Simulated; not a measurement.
## B$_{32}$N$_{31}$: nudged elastic band (part 1 of 4)

- system: B$_{32}$N$_{31}$ (defect cell, 63 atoms in the cell)
- method: DFT, PBEsol, PAW, plane waves

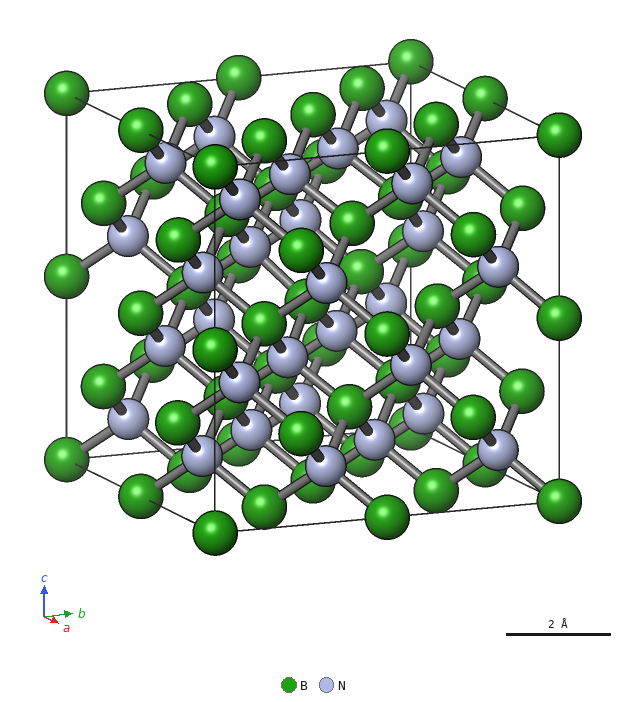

Fig. 1: The input geometry (ball-and-stick view of the cell of the calculation, seen slightly off an axis). An atom can appear more than once, as a periodic image. Near neighbours in the periodic cell (some may lie outside the picture): B has 4 N at 1.55 to 1.59 Å; B has 3 N at 1.53 to 1.56 Å; N has 4 B at 1.53 to 1.59 Å.

## The input
```yaml
crystal:
  lattice:
    - [7.211591, 0.000000, 0.000000]
    - [0.000000, 7.211591, 0.000000]
    - [0.000000, 0.000000, 7.211591]
  atoms:
    - { symbol: B, position: [0.000205, 0.000715, 0.000144] }
    - { symbol: B, position: [0.999987, 0.000430, 0.500195] }
    - { symbol: B, position: [0.999883, 0.500722, 0.999818] }
    - { symbol: B, position: [0.999203, 0.500715, 0.500144] }
    - { symbol: B, position: [0.500253, 0.000448, 0.999941] }
    - { symbol: B, position: [0.500222, 0.999599, 0.500146] }
    - { symbol: B, position: [0.500208, 0.500705, 0.999142] }
    - { symbol: B, position: [0.488648, 0.489068, 0.488565], spin: 0.25 }
    - { symbol: B, position: [0.249960, 0.250445, 0.999143] }
    - { symbol: B, position: [0.248751, 0.249173, 0.499145] }
    - { symbol: B, position: [0.250893, 0.750707, 0.999298] }
    - { symbol: B, position: [0.251170, 0.748413, 0.499221] }
    - { symbol: B, position: [0.750202, 0.251408, 0.999261] }
    - { symbol: B, position: [0.747945, 0.251683, 0.499142] }
    - { symbol: B, position: [0.750362, 0.750706, 0.000931] }
    - { symbol: B, position: [0.752663, 0.753099, 0.505069], spin: 0.25 }
    - { symbol: B, position: [0.249951, 0.999649, 0.249897] }
    - { symbol: B, position: [0.250894, 0.999822, 0.750167] }
    - { symbol: B, position: [0.248760, 0.499693, 0.248694] }
    - { symbol: B, position: [0.251203, 0.499678, 0.747858] }
    - { symbol: B, position: [0.750224, 0.999821, 0.250831] }
    - { symbol: B, position: [0.750307, 0.001553, 0.750236] }
    - { symbol: B, position: [0.747928, 0.499673, 0.251137] }
    - { symbol: B, position: [0.752450, 0.505544, 0.752393], spin: 0.25 }
    - { symbol: B, position: [0.999206, 0.250444, 0.249899] }
    - { symbol: B, position: [0.999318, 0.251415, 0.750141] }
    - { symbol: B, position: [0.999352, 0.750704, 0.250840] }
    - { symbol: B, position: [0.000999, 0.750715, 0.750290] }
    - { symbol: B, position: [0.499201, 0.249173, 0.248687] }
    - { symbol: B, position: [0.499218, 0.251682, 0.747888] }
    - { symbol: B, position: [0.499287, 0.748422, 0.251105] }
    - { symbol: B, position: [0.505139, 0.753126, 0.752646], spin: 0.25 }
    - { symbol: N, position: [0.125076, 0.125593, 0.125019] }
    - { symbol: N, position: [0.124332, 0.124807, 0.624571] }
    - { symbol: N, position: [0.124323, 0.625039, 0.124265] }
    - { symbol: N, position: [0.125597, 0.625674, 0.625121] }
    - { symbol: N, position: [0.624636, 0.124802, 0.124281] }
    - { symbol: N, position: [0.625130, 0.126113, 0.625074] }
    - { symbol: N, position: [0.625186, 0.625673, 0.125534] }
    - { symbol: N, position: [0.374884, 0.375360, 0.123708] }
    - { symbol: N, position: [0.372410, 0.372909, 0.623427] }
    - { symbol: N, position: [0.375708, 0.875028, 0.125077] }
    - { symbol: N, position: [0.379341, 0.872289, 0.624329] }
    - { symbol: N, position: [0.874538, 0.376204, 0.125069] }
    - { symbol: N, position: [0.871810, 0.379852, 0.624230] }
    - { symbol: N, position: [0.875220, 0.875693, 0.126032] }
    - { symbol: N, position: [0.875860, 0.876387, 0.626331] }
    - { symbol: N, position: [0.374869, 0.124121, 0.374813] }
    - { symbol: N, position: [0.375710, 0.125622, 0.874504] }
    - { symbol: N, position: [0.372507, 0.624040, 0.372448] }
    - { symbol: N, position: [0.379272, 0.624825, 0.871820] }
    - { symbol: N, position: [0.874560, 0.125618, 0.375650] }
    - { symbol: N, position: [0.875188, 0.126625, 0.875128] }
    - { symbol: N, position: [0.871870, 0.624812, 0.379216] }
    - { symbol: N, position: [0.875791, 0.626809, 0.875729] }
    - { symbol: N, position: [0.123776, 0.375360, 0.374819] }
    - { symbol: N, position: [0.125133, 0.376208, 0.874476] }
    - { symbol: N, position: [0.125136, 0.875024, 0.375658] }
    - { symbol: N, position: [0.126093, 0.875698, 0.875158] }
    - { symbol: N, position: [0.623489, 0.372903, 0.372332] }
    - { symbol: N, position: [0.624293, 0.379841, 0.871759] }
    - { symbol: N, position: [0.624398, 0.872307, 0.379266] }
    - { symbol: N, position: [0.626399, 0.876394, 0.875813] }
  symmetry: { detect: false }
kpoints:
  mp_grid: { grid: [1, 1, 1], shift: [0.25, 0.25, 0.25] }
hamiltonian:
  xc: pbesol
magnetization:
  spin_polarized: true
scf:
  occupations: { method: fermi_dirac, width: 0.01 }
neb:
  images: 5
  f_tol: 0.06
  max_iterations: 90
  relax_end_points: true
  final_atoms:
    - { symbol: B, position: [0.000205, 0.000715, 0.000144] }
    - { symbol: B, position: [0.999987, 0.000430, 0.500195] }
    - { symbol: B, position: [0.999883, 0.500722, 0.999818] }
    - { symbol: B, position: [0.999203, 0.500715, 0.500144] }
    - { symbol: B, position: [0.500253, 0.000448, 0.999941] }
    - { symbol: B, position: [0.500222, 0.999599, 0.500146] }
    - { symbol: B, position: [0.500208, 0.500705, 0.999142] }
    - { symbol: B, position: [0.488648, 0.489068, 0.488565], spin: 0.25 }
    - { symbol: B, position: [0.249960, 0.250445, 0.999143] }
    - { symbol: B, position: [0.248751, 0.249173, 0.499145] }
    - { symbol: B, position: [0.250893, 0.750707, 0.999298] }
    - { symbol: B, position: [0.251170, 0.748413, 0.499221] }
    - { symbol: B, position: [0.750202, 0.251408, 0.999261] }
    - { symbol: B, position: [0.747945, 0.251683, 0.499142] }
    - { symbol: B, position: [0.750362, 0.750706, 0.000931] }
    - { symbol: B, position: [0.752663, 0.753099, 0.505069], spin: 0.25 }
    - { symbol: B, position: [0.249951, 0.999649, 0.249897] }
    - { symbol: B, position: [0.250894, 0.999822, 0.750167] }
    - { symbol: B, position: [0.248760, 0.499693, 0.248694] }
    - { symbol: B, position: [0.251203, 0.499678, 0.747858] }
    - { symbol: B, position: [0.750224, 0.999821, 0.250831] }
    - { symbol: B, position: [0.750307, 0.001553, 0.750236] }
    - { symbol: B, position: [0.747928, 0.499673, 0.251137] }
    - { symbol: B, position: [0.752450, 0.505544, 0.752393], spin: 0.25 }
    - { symbol: B, position: [0.999206, 0.250444, 0.249899] }
    - { symbol: B, position: [0.999318, 0.251415, 0.750141] }
    - { symbol: B, position: [0.999352, 0.750704, 0.250840] }
    - { symbol: B, position: [0.000999, 0.750715, 0.750290] }
    - { symbol: B, position: [0.499201, 0.249173, 0.248687] }
    - { symbol: B, position: [0.499218, 0.251682, 0.747888] }
    - { symbol: B, position: [0.499287, 0.748422, 0.251105] }
    - { symbol: B, position: [0.505139, 0.753126, 0.752646], spin: 0.25 }
    - { symbol: N, position: [0.125076, 0.125593, 0.125019] }
    - { symbol: N, position: [0.124332, 0.124807, 0.624571] }
    - { symbol: N, position: [0.124323, 0.625039, 0.124265] }
    - { symbol: N, position: [0.125597, 0.625674, 0.625121] }
    - { symbol: N, position: [0.624636, 0.124802, 0.124281] }
    - { symbol: N, position: [0.625130, 0.126113, 0.625074] }
    - { symbol: N, position: [0.625186, 0.625673, 0.125534] }
    - { symbol: N, position: [0.374884, 0.375360, 0.123708] }
    - { symbol: N, position: [0.372410, 0.372909, 0.623427] }
    - { symbol: N, position: [0.375708, 0.875028, 0.125077] }
    - { symbol: N, position: [0.379341, 0.872289, 0.624329] }
    - { symbol: N, position: [0.874538, 0.376204, 0.125069] }
    - { symbol: N, position: [0.871810, 0.379852, 0.624230] }
    - { symbol: N, position: [0.875220, 0.875693, 0.126032] }
    - { symbol: N, position: [0.875860, 0.876387, 0.626331] }
    - { symbol: N, position: [0.374869, 0.124121, 0.374813] }
    - { symbol: N, position: [0.375710, 0.125622, 0.874504] }
    - { symbol: N, position: [0.372507, 0.624040, 0.372448] }
    - { symbol: N, position: [0.379272, 0.624825, 0.871820] }
    - { symbol: N, position: [0.874560, 0.125618, 0.375650] }
    - { symbol: N, position: [0.875188, 0.126625, 0.875128] }
    - { symbol: N, position: [0.871870, 0.624812, 0.379216] }
    - { symbol: N, position: [0.875791, 0.626809, 0.875729] }
    - { symbol: N, position: [0.123776, 0.375360, 0.374819] }
    - { symbol: N, position: [0.125133, 0.376208, 0.874476] }
    - { symbol: N, position: [0.125136, 0.875024, 0.375658] }
    - { symbol: N, position: [0.126093, 0.875698, 0.875158] }
    - { symbol: N, position: [0.623489, 0.372903, 0.372332] }
    - { symbol: N, position: [0.625000, 0.625000, 0.625000] }
    - { symbol: N, position: [0.624398, 0.872307, 0.379266] }
    - { symbol: N, position: [0.626399, 0.876394, 0.875813] }
```

Machine: 1 × NVIDIA H100 80GB HBM3, 4 threads of AMD EPYC, 65 GiB of memory available, shared host.

Launch command:
```bash
dft run in.yaml --threads 4 --pin off --max-ram 61750MiB --runs-dir r --events-out ev --progress --plain --backend cuda --devices 0, --max-vram 37GiB
```

## Log
```
Pseudopotentials: kind: paw
Functional definition: PBEsol
  exchange = pbesol_x
  correlation = pbesol_c
parallel-image band execution: 3 concurrent image workers
NEB image 0
Crystal: 63 atoms, lattice volume = 375.054 Å³
Basis set: ecut = 420 eV, 7249 PW (Γ), exchange–correlation on 100×100×100 points (8 copies of the dense FFT grid, shifted against one another)
Bands: 189, of which v1, the nominal top of the filled ones, is band 126 counted from 1 (125 counted from 0)
Symmetry: 1 space group operations
k-points: 1
Non-local potential: B, projectors of the file, l = 0: 2, l = 1: 2, l = 2: 1
Non-local potential: N, projectors of the file, l = 0: 2, l = 1: 2, l = 2: 1
PAW form: soft (Blöchl's): semilocal exchange-correlation on the pseudo side does not see the compensation charge
PAW frozen core: B, regenerated for the run's functional, and the local potential with it (the file was generated under x = pbe(κ = 0.804, μ = 0.2195149727645171), c = pbe(β = 0.06672455060314922))
PAW frozen core: N, regenerated for the run's functional, and the local potential with it (the file was generated under x = pbe(κ = 0.804, μ = 0.2195149727645171), c = pbe(β = 0.06672455060314922))
PAW one-centre angular grid: B, 110 points (default); XC on 64 Gauss nodes
PAW one-centre angular grid: N, 110 points (default); XC on 64 Gauss nodes
Initial density: superposition of atomic densities (chi_scale 0.1, normalization cell, long waves kept (reshape's long-wave potential 0.15 eV rms))
Starting moments: Σ|m| = 1 μB on 4 of 63 sites
Initial wavefunctions: pseudopotential atomic-orbital guess
Functional: x = pbesol(κ = 0.804, μ = 0.12345679012345678), c = pbesol(β = 0.046)
SCF iter   1: F=—  HF=-16716.042932 eV  |F-HF|=—  |Δ(HF+E_count)|=         —  Δρ=6.93e-2 (↑6.93e-2 ↓6.91e-2)  dr2=5.73e1  dr2_m=1.21e-1  M=1.000 μB ∫|m|=1.063 μB  β_m=0.30  ethr=3.10e-3  ⟨swp⟩=6.0  Hψ=1668  notcnv=0  defer=21
preconditioner: auto → Resta (q_TF=auto, 2.552 Å⁻¹)  ε∞=3.9  [insulator: Δε(μ)=0.223 eV  Ē_g=17.966 eV  σ=0.010 eV  W_gap=1.00  n_scr=92 (ndim 8)  ℏωp=30.4 eV  f_vac=0.000  D(μ)=0.00/eV (n_scr^D=0)  ε∞_Penn≈3.9]
spin=Collinear: Resta preconditioning applied to the charge; magnetization (m = ρ↑ − ρ↓) channel mixes plain (no charge-response kernel on spin).
SCF iter   2: F=—  HF=-16703.599801 eV  |F-HF|=—  |Δ(HF+E_count)|=    1.24e1  Δρ=4.37e-2 (↑4.37e-2 ↓4.35e-2)  dr2=2.12e1  dr2_m=6.90e-2  M=1.000 μB ∫|m|=1.064 μB  β_m=0.30  ethr=3.10e-3  ⟨swp⟩=2.0  Hψ=688  notcnv=0  defer=110
SCF iter   3: F=—  HF=-16697.209869 eV  |F-HF|=—  |Δ(HF+E_count)|=    6.39e0  Δρ=1.90e-2 (↑1.89e-2 ↓1.90e-2)  dr2=3.00e0  dr2_m=3.46e-2  M=1.000 μB ∫|m|=1.065 μB  β_m=0.30  ethr=3.10e-3  ⟨swp⟩=2.0  Hψ=536  notcnv=0  defer=110
SCF iter   4: F=—  HF=-16696.401935 eV  |F-HF|=—  |Δ(HF+E_count)|=   8.08e-1  Δρ=3.48e-3 (↑3.15e-3 ↓3.48e-3)  dr2=3.69e-2  dr2_m=1.69e-2  M=1.000 μB ∫|m|=1.064 μB  β_m=0.30  ethr=1.20e-3  ⟨swp⟩=3.0  Hψ=704  notcnv=0  defer=110
SCF iter   5: F=—  HF=-16696.429346 eV  |F-HF|=—  |Δ(HF+E_count)|=   2.74e-2  Δρ=2.60e-3 (↑2.42e-3 ↓2.60e-3)  dr2=1.76e-2  dr2_m=1.01e-2  M=1.000 μB ∫|m|=1.067 μB  β_m=0.30  ethr=1.47e-5  ⟨swp⟩=2.5  Hψ=289  notcnv=0  defer=110
SCF iter   6: F=—  HF=-16696.452144 eV  |F-HF|=—  |Δ(HF+E_count)|=   2.28e-2  Δρ=1.48e-3 (↑1.48e-3 ↓1.37e-3)  dr2=1.08e-3  dr2_m=6.49e-3  M=1.000 μB ∫|m|=1.070 μB  β_m=0.30  ethr=7.02e-6  ⟨swp⟩=2.5  Hψ=475  notcnv=0  defer=110
SCF iter   7: F=—  HF=-16696.459341 eV  |F-HF|=—  |Δ(HF+E_count)|=   7.20e-3  Δρ=1.09e-3 (↑1.09e-3 ↓1.02e-3)  dr2=1.55e-4  dr2_m=3.78e-3  M=1.000 μB ∫|m|=1.072 μB  β_m=0.30  ethr=4.30e-7  ⟨swp⟩=3.0  Hψ=530  notcnv=0  defer=110
Mixer restart at iter 7: flushing history
spin-set hold released at iteration 7 (site moments contracting): the magnetisation degrees of freedom join the quasi-Newton model from the next iteration; the mixer history was flushed
SCF iter   8: F=—  HF=-16696.462815 eV  |F-HF|=—  |Δ(HF+E_count)|=   3.47e-3  Δρ=8.37e-4 (↑8.37e-4 ↓7.82e-4)  dr2=9.33e-5  dr2_m=2.23e-3  M=1.000 μB ∫|m|=1.074 μB  β_m=0.65  ethr=6.19e-8  ⟨swp⟩=3.0  Hψ=542  notcnv=0  defer=110
SCF iter   9: F=—  HF=-16696.467316 eV  |F-HF|=—  |Δ(HF+E_count)|=   4.50e-3  Δρ=6.60e-5 (↑5.47e-5 ↓6.60e-5)  dr2=1.85e-5  dr2_m=9.08e-6  M=1.000 μB ∫|m|=1.083 μB  β_m=0.82  ethr=3.72e-8  ⟨swp⟩=4.0  Hψ=786  notcnv=0  defer=110
SCF iter  10: F=—  HF=-16696.467324 eV  |F-HF|=—  |Δ(HF+E_count)|=   7.81e-6  Δρ=1.93e-5 (↑1.93e-5 ↓1.93e-5)  dr2=2.73e-6  dr2_m=4.53e-7  M=1.000 μB ∫|m|=1.083 μB  β_m=0.83  ethr=7.37e-9  ⟨swp⟩=2.5  Hψ=595  notcnv=0  defer=110
SCF iter  11: F=—  HF=-16696.467323 eV  |F-HF|=—  |Δ(HF+E_count)|=   9.50e-8  Δρ=5.26e-6 (↑5.26e-6 ↓4.79e-6)  dr2=2.18e-7  dr2_m=2.36e-8  M=1.000 μB ∫|m|=1.083 μB  β_m=0.80  ethr=1.09e-9  ⟨swp⟩=2.0  Hψ=519  notcnv=0  defer=110
iter 12 did not close the SCF: its close was put off for a magnetic moment that had not settled (scf_convergence_deferred on its scf_iter line)
SCF iter  12: F=-16696.467323 eV  HF=-16696.467323 eV  |F-HF|=3.02e-9  |Δ(HF+E_count)|=   1.15e-8  Δρ=1.08e-6 (↑9.21e-7 ↓1.08e-6)  dr2=4.97e-9  dr2_m=2.29e-9  M=1.000 μB ∫|m|=1.082 μB  β_m=0.87  ethr=3.98e-11  ⟨swp⟩=4.0  Hψ=888  notcnv=0
SCF iter  13: F=-16696.467323 eV  HF=-16696.467323 eV  |F-HF|=5.46e-11  |Δ(HF+E_count)|=   1.60e-8  Δρ=2.55e-7 (↑2.55e-7 ↓2.35e-7)  dr2=3.57e-10  dr2_m=9.85e-11  M=1.000 μB ∫|m|=1.082 μB  ethr=1.98e-12  ⟨swp⟩=1.0  Hψ=897  notcnv=0
SCF 1 converged in 13 iterations: F = -16696.467323 eV  dr2 = 3.57e-10
  greatest PAW one-centre occupation: 0.788 electrons in one spin orbital (limit 2), on the N atom at site 36 (counted from 0), in its partial waves of l = 0
NSCF: frozen V_eff on 1 k-points
NEB image 6
Initial density: superposition of atomic densities (chi_scale 0.1, normalization cell, long waves kept (reshape's long-wave potential 0.16 eV rms))
SCF iter   1: F=—  HF=-16715.317174 eV  |F-HF|=—  |Δ(HF+E_count)|=         —  Δρ=6.92e-2 (↑6.92e-2 ↓6.92e-2)  dr2=5.72e1  dr2_m=1.16e-1  M=0.816 μB ∫|m|=0.924 μB  β_m=0.30  ethr=3.10e-3  ⟨swp⟩=6.0  Hψ=1668  notcnv=0  defer=22
preconditioner: auto → Resta (q_TF=auto, 2.552 Å⁻¹)  ε∞=3.9  [insulator: Δε(μ)=0.046 eV  Ē_g=17.938 eV  σ=0.010 eV  W_gap=0.82  n_scr=92 (ndim 8)  ℏωp=30.4 eV  f_vac=0.000  D(μ)=16.68/eV (n_scr^D=146)  ε∞_Penn≈3.9]
spin=Collinear: Resta preconditioning applied to the charge; magnetization (m = ρ↑ − ρ↓) channel mixes plain (no charge-response kernel on spin).
SCF iter   2: F=—  HF=-16702.905990 eV  |F-HF|=—  |Δ(HF+E_count)|=    1.24e1  Δρ=4.37e-2 (↑4.37e-2 ↓4.36e-2)  dr2=2.12e1  dr2_m=1.00e-1  M=1.000 μB ∫|m|=1.090 μB  β_m=0.30  ethr=3.10e-3  ⟨swp⟩=2.0  Hψ=682  notcnv=0  defer=116
SCF iter   3: F=—  HF=-16696.570783 eV  |F-HF|=—  |Δ(HF+E_count)|=    6.34e0  Δρ=1.91e-2 (↑1.91e-2 ↓1.91e-2)  dr2=3.01e0  dr2_m=5.32e-2  M=1.000 μB ∫|m|=1.086 μB  β_m=0.30  ethr=3.10e-3  ⟨swp⟩=2.0  Hψ=524  notcnv=0  defer=116
SCF iter   4: F=—  HF=-16695.772001 eV  |F-HF|=—  |Δ(HF+E_count)|=   7.99e-1  Δρ=3.93e-3 (↑3.51e-3 ↓3.93e-3)  dr2=3.73e-2  dr2_m=2.65e-2  M=1.000 μB ∫|m|=1.080 μB  β_m=0.30  ethr=1.20e-3  ⟨swp⟩=3.5  Hψ=704  notcnv=0  defer=113
Mixer restart at iter 7: flushing history
spin-set hold released at iteration 7 (site moments contracting): the magnetisation degrees of freedom join the quasi-Newton model from the next iteration; the mixer history was flushed
NSCF: frozen V_eff on 1 k-points
NEB end point (image 0): max|allowed force component| = 2.442e-2 eV/Å (the criterion of neb.relax_end_points is 1.200e-2)
NEB end point (image 6): max|allowed force component| = 1.969e0 eV/Å (the criterion of neb.relax_end_points is 1.200e-2)
NEB image 0, for its relaxation
Initial density: handed on by an earlier stage of this run
Starting moments: Σ|m| = 1 μB on 4 of 63 sites; this step starts from the density that it was given
Initial wavefunctions: those handed on with the density
preconditioner: auto → Resta (q_TF=auto, 2.552 Å⁻¹)  ε∞=4.0  [insulator: Δε(μ)=0.833 eV  Ē_g=17.449 eV  σ=0.010 eV  W_gap=1.00  n_scr=92 (ndim 8)  ℏωp=30.4 eV  f_vac=0.000  D(μ)=0.00/eV (n_scr^D=0)  ε∞_Penn≈4.0]
spin=Collinear: Resta preconditioning applied to the charge; magnetization (m = ρ↑ − ρ↓) channel mixes plain (no charge-response kernel on spin).
NEB image 0, for its relaxation
preconditioner: auto → Resta (q_TF=auto, 2.552 Å⁻¹)  ε∞=4.0  [insulator: Δε(μ)=0.830 eV  Ē_g=17.449 eV  σ=0.010 eV  W_gap=1.00  n_scr=92 (ndim 8)  ℏωp=30.4 eV  f_vac=0.000  D(μ)=0.00/eV (n_scr^D=0)  ε∞_Penn≈4.0]
spin=Collinear: Resta preconditioning applied to the charge; magnetization (m = ρ↑ − ρ↓) channel mixes plain (no charge-response kernel on spin).
NEB image 0
preconditioner: auto → Resta (q_TF=auto, 2.552 Å⁻¹)  ε∞=4.0  [insulator: Δε(μ)=0.829 eV  Ē_g=17.449 eV  σ=0.010 eV  W_gap=1.00  n_scr=92 (ndim 8)  ℏωp=30.4 eV  f_vac=0.000  D(μ)=0.00/eV (n_scr^D=0)  ε∞_Penn≈4.0]
spin=Collinear: Resta preconditioning applied to the charge; magnetization (m = ρ↑ − ρ↓) channel mixes plain (no charge-response kernel on spin).
NSCF: frozen V_eff on 1 k-points
NEB end point (image 0): relaxed in 7 SCF iterations, 0.000119 eV lower, largest move of an atom 0.001 Å; moment 1.000 (absolute 1.085) to 1.000 (absolute 1.085) μB; not tested for a saddle point
```

The PBEsol path search behind this (63 atoms in its input) took 5.6 min of wall time on one NVIDIA H100 GPU, with 4 threads of AMD EPYC 7R13. The machine was shared, and the program was a development build.
